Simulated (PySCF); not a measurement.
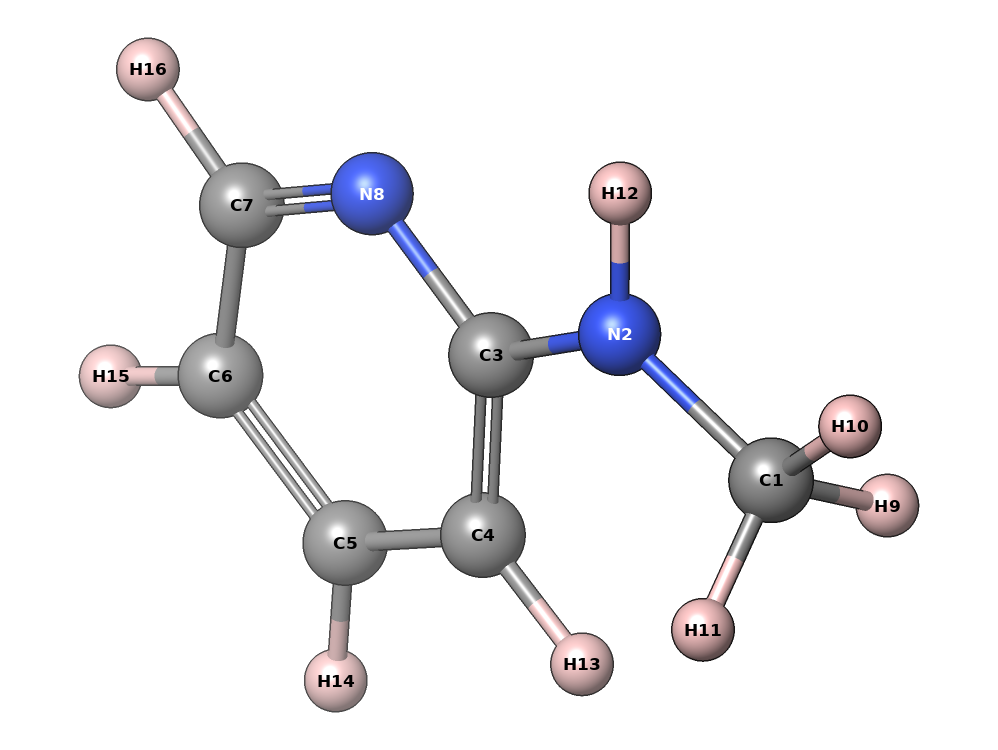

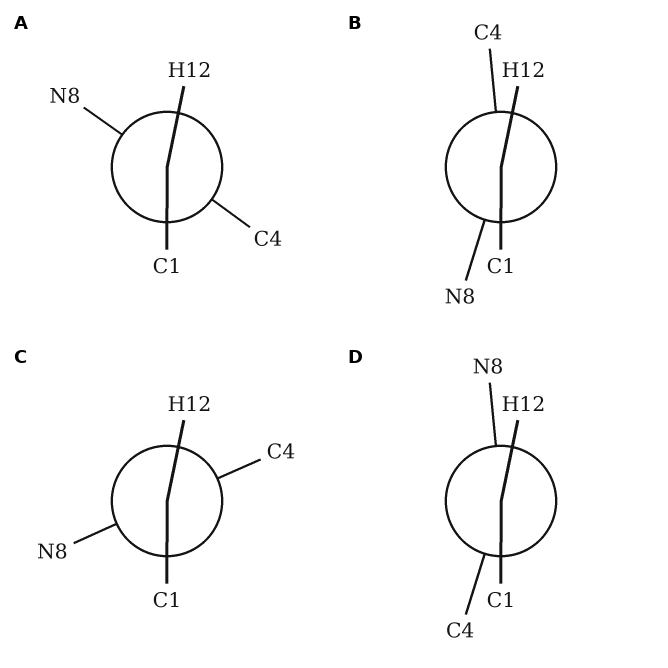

Atoms fade into the background with distance from the viewer. Bonds that would overlap in a projection are set slightly apart. The computed structure is the end point of a PBE0-D3(BJ)/def2-SVP optimisation. No frequency run is at hand to confirm it as a minimum.

**Which Newman projection shows the view along N2–C3, with N2 in front?**

D. The torsion angle C1–N2–C3–N8 is −174°, antiperiplanar (anti).

Run time: the PBE0-D3(BJ)/def2-SVP geometry optimisation behind this (16 atoms in its input) needed 76 s on one thread (processor not recorded).
